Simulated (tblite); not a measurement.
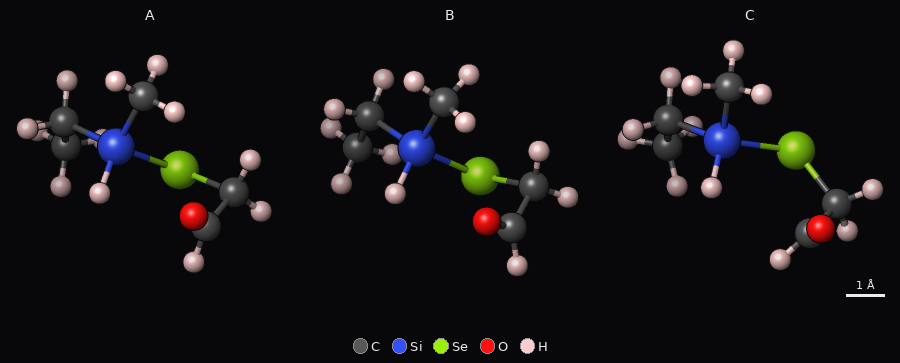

3 geometries from one relaxation of C5H12OSeSi, in shuffled order. A ball-and-stick model, seen from a free direction.

These are results of tblite 0.8.0, GFN2-xTB geometry optimisation, gas phase, not measurements. 

### Put them in the order of the run, from the start to the converged end.

C, A, B. They are steps 0, 52, 164, at +0.863 eV, +0.077 eV relative to the last. The largest move after the best rigid fit is that of an H atom, 1.39 Å. Largest moves by element: H 1.39 Å, O 0.95 Å, Se 0.88 Å, C 0.56 Å, Si 0.25 Å. Near-neighbour distances that change, for instance: Se–Si 2.240 → 2.334 Å, C–H 1.143 → 1.088 Å, C–Se 1.927 → 1.981 Å, C–C 1.486 → 1.523 Å. Among the angles between lasting bonds that change: Si–Se–C 113.1° → 97.8°, Se–C–C 112.8° → 101.1°, C–Si–Se 114.2° → 103.9°. Among other motions, groups turn about C–Se by about 60°, Se–Si by about 55°, C–C by about 20°. After 164 geometry steps the energy has fallen by 0.863 eV. Cost: 2.6 s on 1 thread of Arm Neoverse N1, on a shared host.
